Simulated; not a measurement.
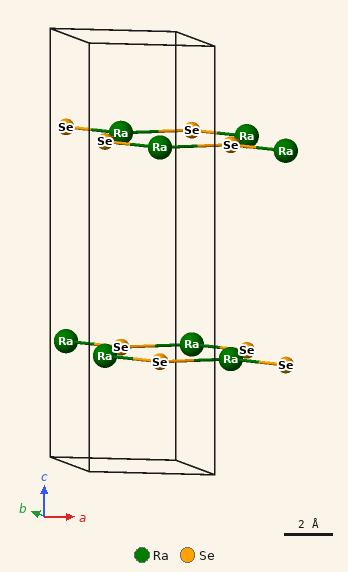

Crystalline RaSe (built on the hBN type), before the relaxation. The picture is a ball-and-stick view of the cell of the calculation, repeated 2 × 2 × 1 with one cell outlined, seen slightly off an axis.

Case: volume × 1.040.

Theory: DFT PBEsol, scalar-relativistic, plane waves, PAW.

Input
```yaml
crystal:
  lattice:
    - [5.4524607051, 0.0, 0.0]
    - [-2.7262303526, 4.7219694838, 0.0]
    - [0.0, 0.0, 18.2679669739]
  atoms:
    - { symbol: Ra, position: [0.3333333333, 0.6666666667, 0.25] }
    - { symbol: Ra, position: [0.6666666667, 0.3333333333, 0.75] }
    - { symbol: Se, position: [0.3333333333, 0.6666666667, 0.75] }
    - { symbol: Se, position: [0.6666666667, 0.3333333333, 0.25] }
basis:
  ecutwfc: 600
  ecutrho_ratio: 5
kpoints:
  mp_grid: { grid: [6, 6, 2] }
hamiltonian:
  xc: pbesol
scf:
  occupations: { method: gaussian, width: 0.05 }
output:
  forces: true
  stress: true
  eigenvalues: true
  write_density: true
  write_potential: true
  elf: true
  volumetric_format: npy
relax:
  f_tol: 0.01
  max_steps: 40
  cell: { stress_tol: 0.1, fix: [volume] }
```

Run as
```bash
dft run input.yaml --threads 4 --pin off --max-ram 4096MiB --backend cpu --events-out ev --progress --plain --runs-dir out
```

What does the optimiser find from here?

The atoms keep their places relative to the cell (all moves are under 0.005 Å). The drawn cell changes at constant volume: a = b 5.452 → 5.417 Å (−0.6 %), c 18.268 → 18.508 Å (+1.3 %). Among the contacts that change: Ra1–Se4 3.148 → 3.128 Å. The space group stays P6_3/mmc (No. 194). The energy falls by 5.4 meV per cell of the calculation in 2 accepted moves (3 points after the start). All forces vanish by symmetry, so only the cell relaxes. Pressure: −0.19 GPa at the start and 0.00 GPa at the end. At 1 point the geometry stayed and the basis and grid were re-selected for the new cell (energy shift of less than 0.05 meV per cell of the calculation at most each time).

History of the run:

| step | E − E(0), meV/atom | pressure, GPa | note |
| --- | --- | --- | --- |
| 0 | 0.00 | -0.19 |  |
| 1 | -1.00 | -0.10 |  |
| 2 | -1.34 | 0.00 |  |
| 3 | -1.34 | 0.00 | same geometry, new basis |

Final geometry:

```xyz
4
Lattice="5.4170 0.0000 0.0000 -2.7085 4.6913 0.0000 0.0000 0.0000 18.5077" Properties=species:S:1:pos:R:3 pbc="T T T"
Ra    0.0000    3.1275    4.6269
Ra    2.7085    1.5638   13.8808
Se    0.0000    3.1275   13.8808
Se    2.7085    1.5638    4.6269
```

After the run, drawn alike:

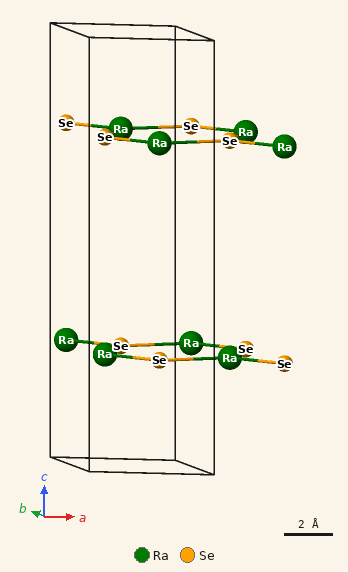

Run time: the PBEsol fixed-volume relaxation behind this (4 atoms in its input) took 44 s of wall time on 4 threads of Arm Neoverse V1, with a peak memory of 2.2 GiB. The host was shared with other jobs. The program was a development build.
